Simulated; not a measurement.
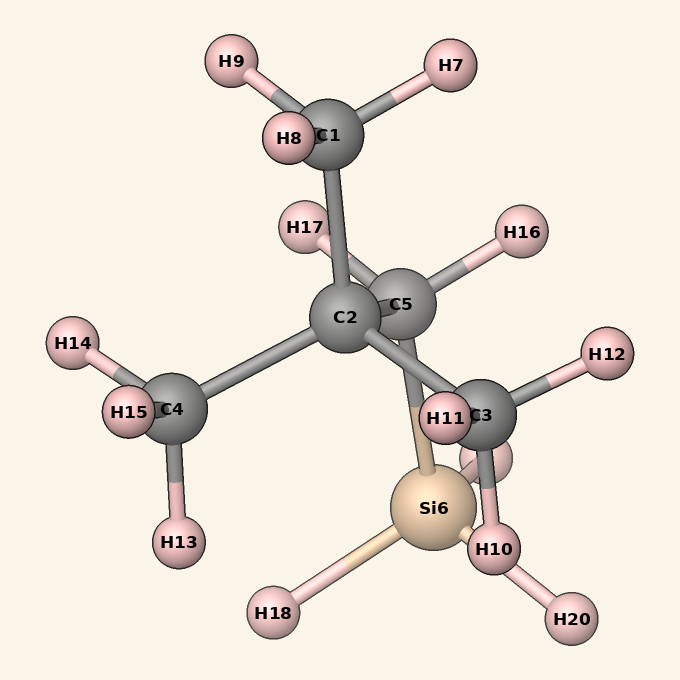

C5 lies behind C2. The molecule seen a little off the C2–C5 bond, C2 in front. Depth is shown by fading: the farther an atom, the more it takes the colour of the background. The geometry was computed by an optimisation with PBE0-D4/def2-TZVP. No frequency run is at hand to confirm it as a minimum.

**What is the torsion angle C1–C2–C5–Si6? The sign is positive where the front bond must turn clockwise to cover the back bond.**

180°, antiperiplanar (anti). The bonds about C2–C5 are staggered.

The PBE0-D4/def2-TZVP relaxation behind this took 15 s of wall time on one NVIDIA H100 GPU, with 2 threads of AMD EPYC 7R13. Shared host and GPU; development build.
